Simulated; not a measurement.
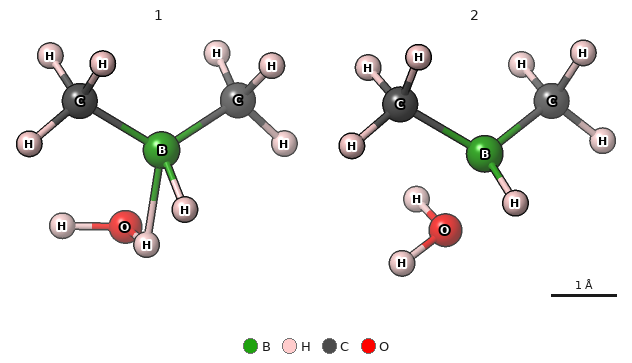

Two geometries of C2H9BO (started from a transition state, displaced along its imaginary mode), drawn at one scale. One is the start of a relaxation, the other its converged end. The picture is a ball-and-stick view, seen at a tilt.

These are results of RKS PBE0-D4/def2-TZVP, not measurements. Set-up: force threshold 0.005 eV/Å; at most 200 steps.

Which geometry has the lower energy?

Answer. Structure 2 is the relaxed one. The atom that moves furthest after the best rigid fit is an H atom (0.99 Å). By element the largest moves are H 0.99 Å, B 0.21 Å, O 0.18 Å, C 0.12 Å. Near-neighbour distances that change, for instance: B–H 1.541 → 2.241 Å, H–O 0.848 → 0.964 Å, H–O 0.981 → 0.965 Å, B–C 1.581 → 1.591 Å. Among the angles between lasting bonds that change: H–O–H 111.8° → 106.7°, C–B–C 121.8° → 117.3°, B–C–H 106.0° → 108.8°. The energy falls by 1.165 eV in 23 accepted moves (27 points after the start). The largest force component goes from 7.6 to 0.00064 eV/Å. The line search rejected the trial steps at points 4, 8, 14, 16 of the run, counted from 0. The run took 59 s on 4 threads of Arm Neoverse V1, on a shared host.
